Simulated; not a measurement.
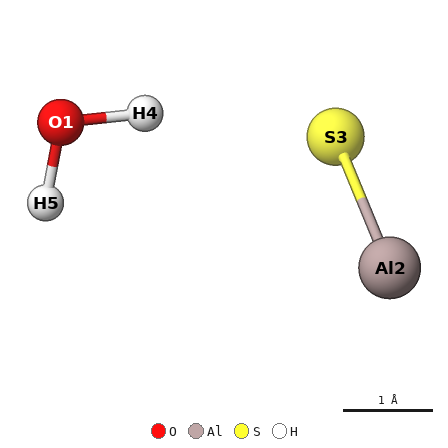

Charge −1, singlet. The computed structure is the end point of a PBE0-D4/def2-TZVPD optimisation. No frequency run is at hand to confirm it as a minimum.

Give the bond lengths.

```csv
bond,length (Å)
O1–H4,0.982
O1–H5,0.960
Al2–S3,2.106
```

The PBE0-D4/def2-TZVPD run behind this (5 atoms in its input) needed 68 s on 2 threads of Arm Neoverse V1. The host was shared with other jobs. The program was a development build.
